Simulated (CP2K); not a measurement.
# HF-D4/DZVP-MOLOPT-PBE0-GTH (core potential, admm exchange PBEX, admm type ADMMS, ngrids 4) run of C2HF2O+ (SMILES [O+]#CC(F)F)

Aim: the energy difference between two shapes of C2HF2O+ at HF-D4/DZVP-MOLOPT-PBE0-GTH (core potential, admm exchange PBEX, admm type ADMMS, ngrids 4), from 2 runs. 

The results are computed with CP2K 2026.2.

2 further runs of the same task are left out: 1 that didn't finish, 1 set aside as unsound or not needed.

## Step 1: Starting point

C2HF2O+: 6 atoms, total charge +1, spin state singlet. SMILES: `[O+]#CC(F)F`. The coordinates come from a GFN2-xTB relaxation.

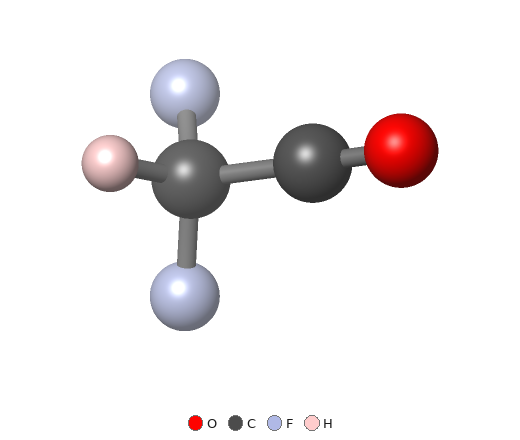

The structure, seen from a chosen angle (oxygen red, carbon dark grey, fluorine light blue, hydrogen pink).

## Step 2: Energy and gradient at HF-D4/DZVP-MOLOPT-PBE0-GTH (core potential, admm exchange PBEX, admm type ADMMS, ngrids 4)

qs.inp

```
&GLOBAL
  PROJECT qs
  RUN_TYPE ENERGY_FORCE
  PRINT_LEVEL MEDIUM
&END GLOBAL

&FORCE_EVAL
  METHOD Quickstep
  &DFT
    BASIS_SET_FILE_NAME BASIS_MOLOPT_UZH
    BASIS_SET_FILE_NAME BASIS_ADMM
    POTENTIAL_FILE_NAME POTENTIAL_UZH
    CHARGE 1
    &QS
      METHOD GPW
      EPS_DEFAULT 1.0E-10
    &END QS
    # plane-wave cutoff in Ry
    &MGRID
      CUTOFF 450
      REL_CUTOFF 60
      NGRIDS 4
    &END MGRID
    # cluster boundary conditions
    &POISSON
      PERIODIC NONE
      POISSON_SOLVER WAVELET
    &END POISSON
    # self-consistent field
    &SCF
      SCF_GUESS ATOMIC
      EPS_SCF 1.0E-06
      MAX_SCF 40
      &OT
        MINIMIZER CG
        PRECONDITIONER FULL_ALL
      &END OT
      &OUTER_SCF
        EPS_SCF 1.0E-06
        MAX_SCF 8
      &END OUTER_SCF
    &END SCF
    # functional
    &XC
      &XC_FUNCTIONAL NONE
      &END XC_FUNCTIONAL
      &HF
        FRACTION 1
        &SCREENING
          EPS_SCHWARZ 1.0E-09
        &END SCREENING
        &MEMORY
          MAX_MEMORY 1050
        &END MEMORY
      &END HF
      &VDW_POTENTIAL
        POTENTIAL_TYPE PAIR_POTENTIAL
        &PAIR_POTENTIAL
          TYPE DFTD4
          REFERENCE_FUNCTIONAL HF
        &END PAIR_POTENTIAL
      &END VDW_POTENTIAL
    &END XC
    &AUXILIARY_DENSITY_MATRIX_METHOD
      ADMM_TYPE ADMMS
      EXCH_CORRECTION_FUNC PBEX
    &END AUXILIARY_DENSITY_MATRIX_METHOD
    &PRINT
      &MOMENTS
        PERIODIC F
        REFERENCE COM
        MAX_MOMENT 1
      &END MOMENTS
      &MO_CUBES
        NLUMO 5
        NHOMO -1
        WRITE_CUBE F
      &END MO_CUBES
      &HIRSHFELD OFF
      &END HIRSHFELD
    &END PRINT
  &END DFT
  # structure
  &SUBSYS
    # box in angstrom
    &CELL
      ABC 10.1 10.1 10.1
      PERIODIC NONE
    &END CELL
    &COORD
      SCALED T
      O    0.56944901   0.34891436   0.55610099
      C    0.54537574   0.45137376   0.52753465
      C    0.51320545   0.59102327   0.49361584
      F    0.39459752   0.59567673   0.43711287
      F    0.60540248   0.63802327   0.41244752
      H    0.51215891   0.65108564   0.58755248
    &END COORD
    &KIND O
      BASIS_SET ORB DZVP-MOLOPT-PBE0-GTH-q6
      BASIS_SET AUX_FIT cpFIT3
      POTENTIAL GTH-PBE0-q6
    &END KIND
    &KIND C
      BASIS_SET ORB DZVP-MOLOPT-PBE0-GTH-q4
      BASIS_SET AUX_FIT cpFIT3
      POTENTIAL GTH-PBE0-q4
    &END KIND
    &KIND F
      BASIS_SET ORB DZVP-MOLOPT-PBE0-GTH-q7
      BASIS_SET AUX_FIT cpFIT3
      POTENTIAL GTH-PBE0-q7
    &END KIND
    &KIND H
      BASIS_SET ORB DZVP-MOLOPT-PBE0-GTH-q1
      BASIS_SET AUX_FIT cpFIT3
      POTENTIAL GTH-PBE0-q1
    &END KIND
  &END SUBSYS
  # extra output
  &PRINT
    &FORCES ON
    &END FORCES
  &END PRINT
&END FORCE_EVAL
```

On the command line:

```console
$ OMP_NUM_THREADS=1 cp2k.psmp qs.inp > qs.out
```

Log:

```text
CP2K| version string:                                       CP2K version 2026.2
[...]
 GLOBAL| Method name                                                        CP2K
[...]
 GLOBAL| Run type                                                   ENERGY_FORCE
[...]
 DFT| Spin restricted Kohn-Sham (RKS) calculation                            RKS
 DFT| Multiplicity                                                             1
[...]
 DFT| Charge                                                                   1
[...]
 QS| Method:                                                                 GPW
[...]
 QS| Density cutoff [a.u.]:                                                225.0
[...]
 QS| Relative density cutoff [a.u.]:                                        30.0
[...]
                             - Atoms:                                          6
[...]
                             - Spherical basis functions:                     70
[...]
 Number of electrons:                                                         28
[...]
     1 OT CG       0.15E+00    4.3     0.11816547       -71.9075595924 -7.19E+01
[...]
    28 OT CG       0.64E-01    3.2     0.00000039       -74.8107871165 -4.25E-11
  *** SCF run converged in    28 steps ***
[...]
  Overlap energy of the core charge distribution:               0.00000857167928
  Self energy of the core charge distribution:               -200.29813111632279
  Core Hamiltonian energy:                                     56.19377225557568
  Hartree energy:                                              84.31389165646408
  Exchange-correlation energy:                                  0.07218618472365
  Hartree-Fock Exchange energy:                               -15.08214864078342
  Dispersion energy:                                           -0.01036602787156
  Total energy:                                               -74.81078711653510
[...]
                     Mulliken Population Analysis
 #  Atom  Element  Kind  Atomic population                           Net charge
       1     O        1          5.948118                              0.051882
       2     C        2          3.309627                              0.690373
       3     C        2          3.407107                              0.592893
       4     F        3          7.205254                             -0.205254
       5     F        3          7.205826                             -0.205826
       6     H        4          0.924069                              0.075931
 # Total charge                             28.000000                  1.000000
[...]
  Dipole moment [Debye]
    X=  0.7015057E+00 Y= -0.1561214E+01 Z=  0.3340905E+01  Total=      3.7538173
[...]
 HOMO - LUMO gap [eV] :   17.454934
 ENERGY| Total FORCE_EVAL ( QS ) energy [hartree]            -74.810787116542656
 FORCES| Atomic forces [hartree/bohr]
 FORCES|   Atom     x               y               z               |f|
 FORCES|      1 -1.13321193E-02  4.96671331E-02 -1.24075492E-02   5.24327028E-02
 FORCES|      2  1.70341765E-02 -7.89307029E-02  9.89610857E-03   8.13520252E-02
 FORCES|      3 -1.56402915E-02  8.32177606E-02  6.00964238E-03   8.48877506E-02
 FORCES|      4  2.11910792E-02 -1.29671054E-02  7.68927028E-03   2.60063941E-02
 FORCES|      5 -1.23139130E-02 -1.94121680E-02  1.18816522E-02   2.58773720E-02
 FORCES|      6  1.59948019E-03 -2.15396311E-02 -2.28160350E-02   3.14179168E-02
 FORCES| Sum     5.38411990E-04  3.52863533E-05  2.53089310E-04
 FORCES| Total atomic force                                       5.95975500E-04
[...]
```

Wall time 2.5 min (1 thread of Arm Neoverse V2, shared host); peak memory 1.1 GiB.

## Step 3: The distorted shape, same level

run.inp

```
&GLOBAL
    PROJECT_NAME run
    RUN_TYPE ENERGY_FORCE
    PRINT_LEVEL MEDIUM
&END

&FORCE_EVAL
    METHOD QUICKSTEP
    &DFT
        BASIS_SET_FILE_NAME BASIS_MOLOPT_UZH
        BASIS_SET_FILE_NAME BASIS_ADMM
        POTENTIAL_FILE_NAME POTENTIAL_UZH
        CHARGE 1
        MULTIPLICITY 1
        &QS
            METHOD GPW
            EPS_DEFAULT 1.0E-10
        &END
        &MGRID
            CUTOFF 450
            REL_CUTOFF 60
            NGRIDS 4
        &END
        &POISSON
            PERIODIC NONE
            POISSON_SOLVER WAVELET
        &END
        &SCF
            SCF_GUESS ATOMIC
            EPS_SCF 1.0E-06
            MAX_SCF 40
            &OT ON
                MINIMIZER CG
                PRECONDITIONER FULL_ALL
            &END
            &OUTER_SCF
                EPS_SCF 1.0E-06
                MAX_SCF 8
            &END
        &END
        &XC
            &XC_FUNCTIONAL NONE
            &END
            &HF
                FRACTION 1
                &SCREENING
                    EPS_SCHWARZ 1.0E-09
                    SCREEN_ON_INITIAL_P F
                &END
                &INTERACTION_POTENTIAL
                    POTENTIAL_TYPE COULOMB
                &END
                &MEMORY
                    MAX_MEMORY 1050
                &END
            &END
            &VDW_POTENTIAL
                POTENTIAL_TYPE PAIR_POTENTIAL
                &PAIR_POTENTIAL
                    TYPE DFTD4
                    REFERENCE_FUNCTIONAL HF
                &END
            &END
        &END
        &AUXILIARY_DENSITY_MATRIX_METHOD
            ADMM_TYPE ADMMS
            EXCH_CORRECTION_FUNC PBEX
        &END
        &PRINT
            &MOMENTS
                PERIODIC F
                REFERENCE COM
                MAX_MOMENT 1
            &END
            &MO_CUBES
                NLUMO 5
                NHOMO -1
                WRITE_CUBE F
            &END
            &HIRSHFELD OFF
            &END
        &END
    &END
    &SUBSYS
        &CELL
            ABC [angstrom] 10.1 10.1 10.1
            PERIODIC NONE
        &END
        &COORD
            SCALED T
            O    0.57405876   0.34408579   0.55983871
            C    0.55247936   0.46981183   0.53848594
            C    0.51663520   0.60749807   0.49643228
            F    0.39003243   0.60155797   0.44325812
            F    0.60996757   0.63730559   0.41348723
            H    0.51631391   0.65591421   0.58651277
        &END
        &KIND O
            BASIS_SET ORB DZVP-MOLOPT-PBE0-GTH-q6
            BASIS_SET AUX_FIT cpFIT3
            POTENTIAL GTH-PBE0-q6
        &END
        &KIND C
            BASIS_SET ORB DZVP-MOLOPT-PBE0-GTH-q4
            BASIS_SET AUX_FIT cpFIT3
            POTENTIAL GTH-PBE0-q4
        &END
        &KIND F
            BASIS_SET ORB DZVP-MOLOPT-PBE0-GTH-q7
            BASIS_SET AUX_FIT cpFIT3
            POTENTIAL GTH-PBE0-q7
        &END
        &KIND H
            BASIS_SET ORB DZVP-MOLOPT-PBE0-GTH-q1
            BASIS_SET AUX_FIT cpFIT3
            POTENTIAL GTH-PBE0-q1
        &END
    &END
    &PRINT
        &FORCES ON
        &END
    &END
&END
```

On the command line:

```console
$ OMP_NUM_THREADS=1 cp2k.psmp -i run.inp -o run.out
```

Log:

```text
CP2K| version string:                                       CP2K version 2026.2
[...]
 GLOBAL| Method name                                                        CP2K
[...]
 GLOBAL| Run type                                                   ENERGY_FORCE
[...]
 DFT| Spin restricted Kohn-Sham (RKS) calculation                            RKS
 DFT| Multiplicity                                                             1
[...]
 DFT| Charge                                                                   1
[...]
 QS| Method:                                                                 GPW
[...]
 QS| Density cutoff [a.u.]:                                                225.0
[...]
 QS| Relative density cutoff [a.u.]:                                        30.0
[...]
                             - Atoms:                                          6
[...]
                             - Spherical basis functions:                     70
[...]
 Number of electrons:                                                         28
[...]
     1 OT CG       0.15E+00    4.3     0.12653480       -71.9510265687 -7.20E+01
[...]
    33 OT CG       0.10E+00    3.1     0.00000049       -74.7048965447 -5.11E-11
  *** SCF run converged in    33 steps ***
[...]
  Overlap energy of the core charge distribution:               0.00000164706679
  Self energy of the core charge distribution:               -200.29813111632279
  Core Hamiltonian energy:                                     55.49240016432150
  Hartree energy:                                              84.90769817850837
  Exchange-correlation energy:                                  0.07260670743122
  Hartree-Fock Exchange energy:                               -14.86929916282558
  Dispersion energy:                                           -0.01017296287253
  Total energy:                                               -74.70489654469303
[...]
                     Mulliken Population Analysis
 #  Atom  Element  Kind  Atomic population                           Net charge
       1     O        1          6.092148                             -0.092148
       2     C        2          3.255018                              0.744982
       3     C        2          3.295751                              0.704249
       4     F        3          7.225989                             -0.225989
       5     F        3          7.165219                             -0.165219
       6     H        4          0.965875                              0.034125
 # Total charge                             28.000000                  1.000000
[...]
  Dipole moment [Debye]
    X=  0.9931360E+00 Y=  0.4353973E-02 Z=  0.3264815E+01  Total=      3.4125287
[...]
 HOMO - LUMO gap [eV] :   16.305291
 ENERGY| Total FORCE_EVAL ( QS ) energy [hartree]            -74.704896544707083
 FORCES| Atomic forces [hartree/bohr]
 FORCES|   Atom     x               y               z               |f|
 FORCES|      1 -5.61392133E-02  3.54446894E-01 -5.32929916E-02   3.62800709E-01
 FORCES|      2  5.06766306E-02 -4.03146247E-01  4.79664755E-02   4.09140318E-01
 FORCES|      3 -5.50587137E-02  2.88771025E-04 -3.36535710E-02   6.45299015E-02
 FORCES|      4  7.08488271E-02 -3.78029783E-04  2.14289661E-02   7.40195907E-02
 FORCES|      5 -8.99530276E-03  1.12452083E-02 -5.08546280E-03   1.52719387E-02
 FORCES|      6 -1.73942459E-03  3.86320018E-02  2.17619873E-02   4.43738803E-02
 FORCES| Sum    -4.07196604E-04  1.08859788E-03 -8.74596446E-04
 FORCES| Total atomic force                                       1.45456982E-03
[...]
```

It took 2.9 min on 1 thread of Arm Neoverse V2, shared host; peak memory 1.1 GiB.

## Step 4: Outcome

At HF-D4/DZVP-MOLOPT-PBE0-GTH (core potential, admm exchange PBEX, admm type ADMMS, ngrids 4):

| quantity | value |
| --- | --- |
| first shape: total energy | -74.81079 Eh |
| first shape: HOMO energy | -23.04 eV |
| first shape: LUMO energy | -5.58 eV |
| first shape: HOMO–LUMO gap | 17.45 eV |
| first shape: dispersion energy | -27.22 kJ/mol |
| first shape: largest force on an atom | 4.365 eV/Å |
| distorted shape: total energy | -74.70490 Eh |
| distorted shape: HOMO energy | -23.74 eV |
| distorted shape: LUMO energy | -7.44 eV |
| distorted shape: HOMO–LUMO gap | 16.31 eV |
| distorted shape: dispersion energy | -26.71 kJ/mol |
| distorted shape: largest force on an atom | 21.039 eV/Å |
| energy change with the atoms displaced | 2.881 eV |

With the atoms displaced the energy rises by 2.88 eV (278 kJ/mol). The first shape isn't relaxed at this level, so the change isn't measured from a minimum. The largest force (first shape) is 4.37 eV/Å: the shape isn't a stationary point for this species at this level.
